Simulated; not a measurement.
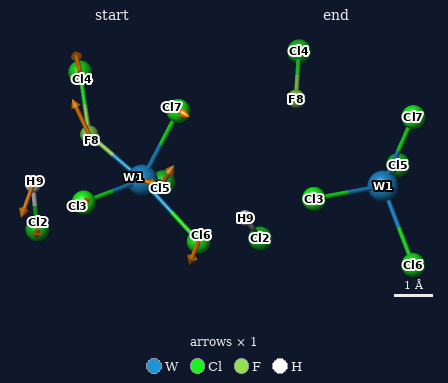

The structure of WHCl6F before (left) and after (right) a relaxation, at one scale. The orange arrows give the displacements, at their true length.

A ball-and-stick model, seen at a tilt.

The run was meant to prepare an end point of a later path (reaction) calculation, from a guessed geometry; whether the relaxed structure still is that end point isn't judged here.

Computed with an electronic-structure code, RHF/def2-SVP. Set-up: no spin polarisation; force threshold 0.03 eV/Å; at most 50 steps.

Question: Describe what moved and what it gained.

Answer: The largest move after the best rigid fit is that of F8, 1.08 Å. By element the largest moves are F 1.08 Å, H 1.02 Å, Cl 0.99 Å, W 0.54 Å. Near-neighbour distances that change, for instance: W1–F8 1.981 → 3.430 Å, W1–Cl4 3.443 → 4.657 Å, W1–Cl2 3.597 → 4.213 Å, Cl4–F8 1.707 → 1.619 Å. Bonds break, among them: W1–F8 (1.98 → 3.43 Å). Bond angles that change, for instance: Cl6–W1–Cl7 101.3° → 129.5°, Cl3–W1–Cl5 145.5° → 135.9°, Cl5–W1–Cl7 107.8° → 99.3°. Over 27 accepted moves (30 points after the start) the energy falls by 0.971 eV. The largest force component goes from 3.8 to 0.028 eV/Å. The line search rejected the trial steps at points 5, 20, 26 of the run, counted from 0. The forces were under the threshold at step 24 (counted from 0), but the run went on from there. Cost: 4.6 min on 4 threads of Arm Neoverse N1, with other jobs on the host, peak memory 0.68 GiB.

Limits of the set-up: Hartree-Fock leaves out electron correlation.
